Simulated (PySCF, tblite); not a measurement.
# GaCl₃: metal-cation adducts

Wanted: metal-cation adducts for GaCl₃ (`[Cl][Ga]([Cl])[Cl]`).

Computed with tblite 0.8.0 and PySCF 2.14.0 and routines of our own; the level stands in each step. Atoms count from 0.

### 1 The starting structure

4 atoms, charge 0, multiplicity 1; geometry from: start built from the parent or by distance geometry.

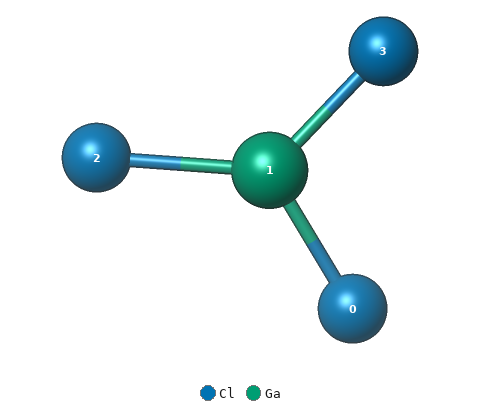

The starting geometry (chlorine blue, gallium teal); sticks join atoms by distance alone.

### 2 Geometry optimisation with GFN2-xTB

Job settings and geometry (Å):

```
{"job": {"kind": "relax", "xc": "GFN2-xTB", "basis": "xTB"}, "charge": 0, "multiplicity": 1}
Cl    -1.073000     1.903100    -0.046100
Ga     0.083900    -0.030900     0.111200
Cl     2.493800    -0.177000    -0.046200
Cl    -1.484300    -1.685600    -0.064600
```

Launch:

```console
$ OMP_NUM_THREADS=1 python redox_run.py task.json out
```

One launch serves the whole session: the jobs run in the order shown.

The log of the run:

```text
step      E/eV     max force
  0    -408.43563    2.155
  1    -408.56150    2.068
  2    -409.14083    0.950
  3    -409.16364    0.848
  4    -409.20801    0.317
  5    -409.21295    0.320
  6    -409.23574    0.358
  7    -409.25503    0.333
  8    -409.27383    0.242
  9    -409.27646    0.147
 10    -409.27707    0.099
 11    -409.27741    0.082
 12    -409.27791    0.086
 13    -409.27853    0.099
 14    -409.27902    0.077
 15    -409.27921    0.032
 16    -409.27924    0.012
 17    -409.27925    0.005
```

Step by step:

```csv
step,energy from step 0 (eV),largest force (eV/Å)
0,0.0000,2.1553
1,-0.1259,2.0682
2,-0.7052,0.9503
3,-0.7280,0.8476
4,-0.7724,0.3168
5,-0.7773,0.3203
6,-0.8001,0.3583
7,-0.8194,0.3331
8,-0.8382,0.2420
9,-0.8408,0.1466
10,-0.8414,0.0990
11,-0.8418,0.0820
12,-0.8423,0.0865
13,-0.8429,0.0988
14,-0.8434,0.0772
15,-0.8436,0.0322
16,-0.8436,0.0120
17,-0.8436,0.0050
```

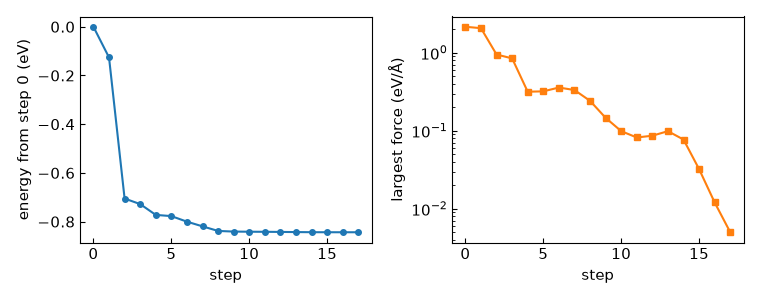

Energy and largest force along the relaxation.

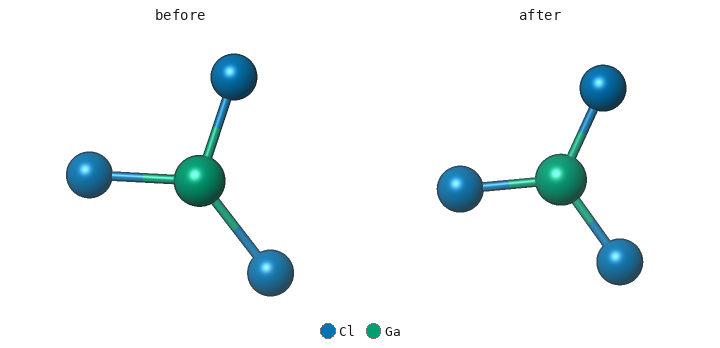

The geometry before (left) and after (right).

Close pairs (by a distance rule), those that changed most:

| bond | before (Å) | after (Å) | change (Å) |
| --- | --- | --- | --- |
| Ga1–Cl2 | 2.419 | 2.089 | -0.331 |
| Ga1–Cl3 | 2.287 | 2.089 | -0.198 |
| Cl0–Ga1 | 2.259 | 2.089 | -0.170 |

The final coordinates are the input of the step that follows.

### 3 Vibrational analysis with GFN2-xTB

Job settings and geometry (Å):

```
{"job": {"kind": "ir", "xc": "GFN2-xTB", "basis": "xTB"}, "charge": 0, "multiplicity": 1}
Cl    -0.864384     1.900605    -0.008727
Ga     0.004538     0.001023    -0.011363
Cl     2.084593    -0.189633    -0.001522
Cl    -1.204278    -1.702449    -0.024096
```

The log of the run:

```text
mode    cm-1     km/mol
  1     104.9      8.89
  2     105.2      8.80
  3     125.2      2.63
  4     319.6      0.00
  5     399.4     45.19
  6     399.8     45.38
ZPE 8.698  H(298)-E 26.892  G(298)-E -71.265 kJ/mol  S 329.22 J/(mol K)
```

The strongest bands and the atoms that carry them (share of the mass-weighted mode):

| cm⁻¹ | km/mol | atoms |
| --- | --- | --- |
| 105 | 8.9 | Cl3 46 %, Cl2 19 %, Ga1 18 %, Cl0 17 % |
| 105 | 8.8 | Cl0 38 %, Cl2 36 %, Ga1 18 % |
| 125 | 2.6 | Ga1 60 %, Cl3 13 %, Cl2 13 %, Cl0 13 % |
| 399 | 45.2 | Ga1 42 %, Cl0 33 %, Cl2 23 % |
| 400 | 45.4 | Ga1 42 %, Cl3 37 %, Cl2 15 % |

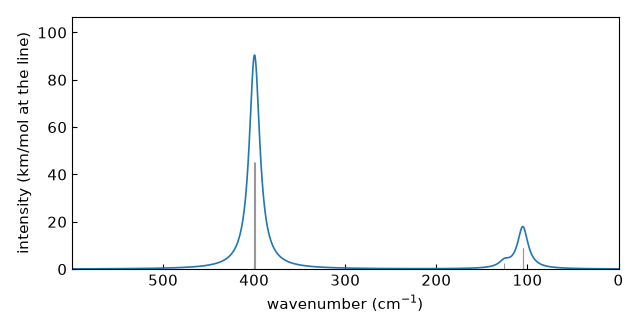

The infrared spectrum from these modes, unscaled. Lines are broadened to a width of 14 cm⁻¹ (Lorentzian).

### 4 Optimising the geometry at PBE0-D3(BJ)/def2-SVP

Job settings and geometry (Å):

```
{"job": {"xc": "PBE0", "basis": "def2-SVP", "d3": "d3bj", "grid": 1, "kind": "geom"}, "charge": 0, "multiplicity": 1}
Cl    -0.864384     1.900605    -0.008727
Ga     0.004538     0.001023    -0.011363
Cl     2.084593    -0.189633    -0.001522
Cl    -1.204278    -1.702449    -0.024096
```

The log of the run:

```text
step   0  E = -3304.24165626  max force = 0.012364
step   1  E = -3304.24242890  max force = 0.005782
step   2  E = -3304.24272864  max force = 0.001078
step   3  E = -3304.24273404  max force = 0.000731
step   4  E = -3304.24273753  max force = 0.000470
step   5  E = -3304.24273984  max force = 0.000278
optimisation converged
```

It took 19 s on 1 thread of Arm Neoverse V1, shared host.

Step by step:

```csv
step,energy from step 0 (eV),largest force component (eV/Å)
0,0.0000,0.6358
1,-0.0210,0.2973
2,-0.0292,0.0554
3,-0.0293,0.0376
4,-0.0294,0.0242
5,-0.0295,0.0143
```

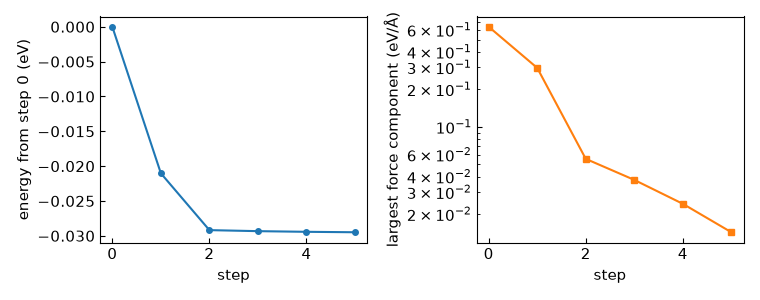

Energy and largest force along the relaxation.

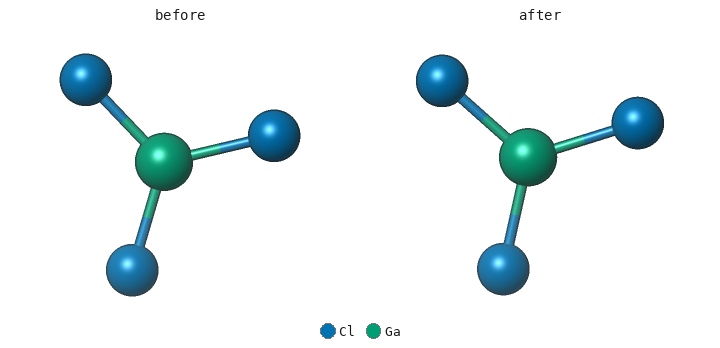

The geometry before (left) and after (right).

Close pairs (by a distance rule), those that changed most:

```
   bond  before (Å)  after (Å)  change (Å)
Ga1–Cl2       2.089      2.121      +0.032
Ga1–Cl3       2.089      2.120      +0.031
Cl0–Ga1       2.089      2.119      +0.030
```

The end geometry stands in the next job.

```
                         at the end point                value
  point group (found at 0.08 Å tolerance)                  D3h
rotational constants (GHz, main isotopes)  2.167, 2.122, 1.072
                        dipole moment (D)                 0.05
```

### 5 Harmonic vibrations (GaCl3): PBE0-D3(BJ)/def2-SVP

Job settings and geometry (Å):

```
{"job": {"xc": "PBE0", "basis": "def2-SVP", "d3": "d3bj", "grid": 2, "kind": "hessian"}, "charge": 0, "multiplicity": 1}
Cl    -0.740670     1.978281    -0.014716
Ga     0.008907    -0.003592    -0.013281
Cl     2.101915    -0.341971     0.031219
Cl    -1.355920    -1.625014    -0.052521
```

The log of the run:

```text
coarse grid: 26368 points
cycle   1  E = -3304.1554385418  dE = -1.913e-01  |g| = 6.589e-01  |ddm| = 2.405e+00
cycle   2  E = -3304.0617020681  dE =  9.374e-02  |g| = 9.751e-01  |ddm| = 1.642e+00
cycle   3  E = -3304.2425607610  dE = -1.809e-01  |g| = 2.603e-02  |ddm| = 9.960e-01
cycle   4  E = -3304.2427074924  dE = -1.467e-04  |g| = 1.061e-02  |ddm| = 3.893e-02
cycle   5  E = -3304.2427391241  dE = -3.163e-05  |g| = 1.546e-03  |ddm| = 1.403e-02
cycle   6  E = -3304.2427398250  dE = -7.009e-07  |g| = 3.370e-04  |ddm| = 2.037e-03
final grid: 48528 points
cycle   7  E = -3304.2427116724  dE = -2.037e-08  |g| = 3.629e-04  |ddm| = 6.191e-04
cycle   8  E = -3304.2427116721  dE =  3.474e-10  |g| = 3.869e-04  |ddm| = 3.633e-04
cycle   9  E = -3304.2427116871  dE = -1.497e-08  |g| = 2.424e-05  |ddm| = 1.637e-04
cycle  10  E = -3304.2427116872  dE = -1.437e-10  |g| = 5.128e-06  |ddm| = 3.307e-05
cycle  11  E = -3304.2427116872  dE = -2.274e-12  |g| = 1.272e-06  |ddm| = 7.542e-06
converged SCF energy = -3304.2427116872

mode    cm-1
  1     125.3
  2     126.2
  3     138.3
  4     381.0
  5     479.2
  6     480.2
ZPE 10.348  H(298)-E 27.732  G(298)-E -68.856 kJ/mol  S 323.96 J/(mol K)
```

Run time: 47 s. Hardware: 1 thread of Arm Neoverse V1, shared host; peak memory 1.1 GiB.

Zero-point energy 10.35 kJ/mol (xTB gave 8.70).

### 6 Single point (GaCl3): wB97X-D3(BJ)/def2-TZVP

Geometry: PBE0-D3(BJ)/def2-SVP.

Job settings and geometry (Å):

```
{"job": {"kind": "sp", "xc": "wB97X", "basis": "def2-TZVP", "d3": "d3bj", "grid": 2}, "charge": 0, "multiplicity": 1}
Cl    -0.740670     1.978281    -0.014716
Ga     0.008907    -0.003592    -0.013281
Cl     2.101915    -0.341971     0.031219
Cl    -1.355920    -1.625014    -0.052521
```

The log of the run:

```text
coarse grid: 26368 points
cycle   1  E = -3305.5344966173  dE = -1.794e-01  |g| = 8.506e-01  |ddm| = 1.851e+00
cycle   2  E = -3305.5333172265  dE =  1.179e-03  |g| = 1.025e+00  |ddm| = 1.055e+00
cycle   3  E = -3305.6442284761  dE = -1.109e-01  |g| = 4.542e-02  |ddm| = 4.913e-01
cycle   4  E = -3305.6448521660  dE = -6.237e-04  |g| = 2.012e-02  |ddm| = 6.350e-02
cycle   5  E = -3305.6449551272  dE = -1.030e-04  |g| = 3.801e-03  |ddm| = 1.695e-02
cycle   6  E = -3305.6449630446  dE = -7.917e-06  |g| = 4.468e-04  |ddm| = 7.900e-03
final grid: 48528 points
cycle   7  E = -3305.6449100426  dE = -1.884e-07  |g| = 1.871e-04  |ddm| = 8.833e-04
cycle   8  E = -3305.6449100643  dE = -2.176e-08  |g| = 1.196e-04  |ddm| = 3.382e-04
cycle   9  E = -3305.6449100683  dE = -3.936e-09  |g| = 6.053e-05  |ddm| = 9.475e-05
converged SCF energy = -3305.6449100683
```

Wall time 5.8 s (1 thread of Arm Neoverse V1, shared host).

### 7 Relaxing the molecule with GFN2-xTB

This step treats GaAgCl₃+, `[Cl][Ga]([Cl])[Cl].[Ag+]`.

Job settings and geometry (Å):

```
{"job": {"kind": "relax", "xc": "GFN2-xTB", "basis": "xTB"}, "charge": 1, "multiplicity": 1}
Cl    -0.724400     1.972200    -0.020000
Ga    -0.001800     0.005100    -0.036300
Cl     2.119400    -0.349600     0.034400
Cl    -1.358400    -1.610400    -0.073100
Ag    -1.656100     4.390000     0.239800
```

The log of the run:

```text
step      E/eV     max force
  0    -503.20168    1.840
  1    -503.29484    1.179
  2    -503.39667    0.523
  3    -503.40586    0.434
  4    -503.41719    0.289
  5    -503.42479    0.325
  6    -503.43133    0.342
  7    -503.43672    0.271
  8    -503.44239    0.292
  9    -503.45006    0.384
 10    -503.45677    0.356
 11    -503.46075    0.220
 12    -503.46278    0.189
 13    -503.46484    0.227
 14    -503.46753    0.244
 15    -503.46977    0.180
 16    -503.47062    0.083
 17    -503.47077    0.020
 18    -503.47079    0.015
 19    -503.47079    0.016
 20    -503.47081    0.019
 21    -503.47083    0.018
 22    -503.47084    0.009
```

Along the way:

| step | energy from step 0 (eV) | largest force (eV/Å) |
| --- | --- | --- |
| 0 | 0.0000 | 1.8398 |
| 1 | -0.0932 | 1.1795 |
| 2 | -0.1950 | 0.5226 |
| 3 | -0.2042 | 0.4341 |
| 4 | -0.2155 | 0.2887 |
| 5 | -0.2231 | 0.3252 |
| 6 | -0.2296 | 0.3423 |
| 7 | -0.2350 | 0.2713 |
| 8 | -0.2407 | 0.2922 |
| 9 | -0.2484 | 0.3843 |
| 10 | -0.2551 | 0.3558 |
| 11 | -0.2591 | 0.2201 |
| 12 | -0.2611 | 0.1890 |
| 13 | -0.2632 | 0.2266 |
| 14 | -0.2659 | 0.2442 |
| 15 | -0.2681 | 0.1800 |
| 16 | -0.2689 | 0.0832 |
| 17 | -0.2691 | 0.0198 |
| 18 | -0.2691 | 0.0151 |
| 19 | -0.2691 | 0.0159 |
| 20 | -0.2691 | 0.0187 |
| 21 | -0.2691 | 0.0179 |
| 22 | -0.2692 | 0.0091 |

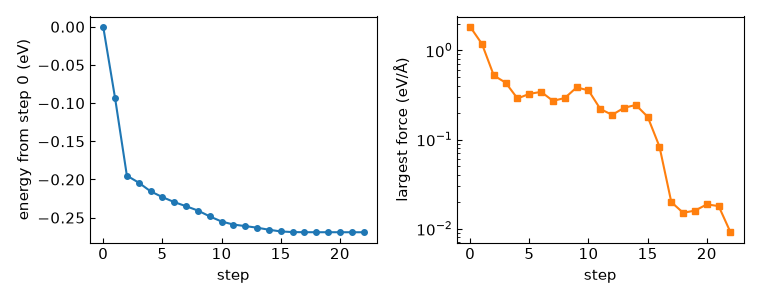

Energy and largest force along the relaxation.

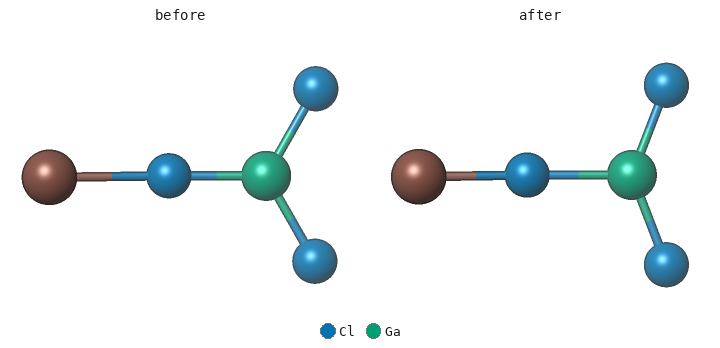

The geometry before (left) and after (right).

Close pairs (by a distance rule), those that changed most:

```
   bond  before (Å)  after (Å)  change (Å)
Cl0–Ag4       2.604      2.359      -0.245
Cl0–Ga1       2.096      2.256      +0.161
Ga1–Cl2       2.152      2.064      -0.088
Ga1–Cl3       2.110      2.065      -0.045
```

The next job starts from the end point, and lists it.

### 8 Harmonic vibrations with GFN2-xTB

Job settings and geometry (Å):

```
{"job": {"kind": "ir", "xc": "GFN2-xTB", "basis": "xTB"}, "charge": 1, "multiplicity": 1}
Cl    -0.725622     1.992486     0.002039
Ga     0.055559    -0.124229    -0.017312
Cl     2.118883    -0.156218     0.028958
Cl    -1.493975    -1.487528    -0.082737
Ag    -1.576196     4.182774     0.213806
```

The log of the run:

```text
mode    cm-1     km/mol
  1      -7.9      1.20
  2      18.2      1.99
  3      83.4      6.58
  4      85.1      7.21
  5     119.8      1.38
  6     140.9      7.08
  7     308.7     43.30
  8     350.4     15.70
  9     443.3     21.81
ZPE 9.317  H(298)-E 34.347  G(298)-E -90.663 kJ/mol  S 419.28 J/(mol K)
```

Which atoms move in the most intense modes:

| cm⁻¹ | km/mol | atoms |
| --- | --- | --- |
| 18 | 2.0 | Cl0 80 % |
| 83 | 6.6 | Cl2 48 %, Cl3 26 %, Ag4 18 % |
| 85 | 7.2 | Cl0 41 %, Cl3 33 %, Ga1 14 %, Cl2 12 % |
| 120 | 1.4 | Ga1 60 %, Cl2 17 %, Cl3 17 % |
| 141 | 7.1 | Ga1 51 %, Ag4 36 % |
| 309 | 43.3 | Cl0 83 % |
| 350 | 15.7 | Cl3 40 %, Cl2 40 %, Ga1 17 % |
| 443 | 21.8 | Ga1 46 %, Cl2 27 %, Cl3 27 % |

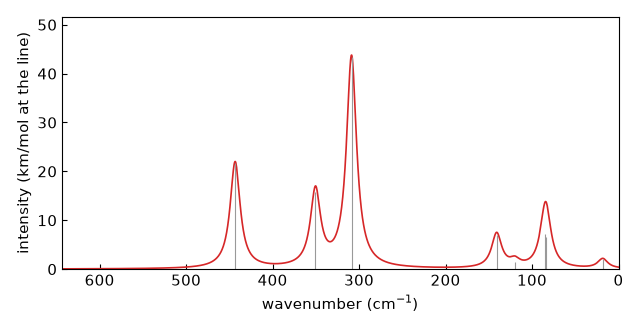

The infrared spectrum from these modes, unscaled. Lines are broadened to a width of 14 cm⁻¹ (Lorentzian).

(Part 1 of 3 ends here.)
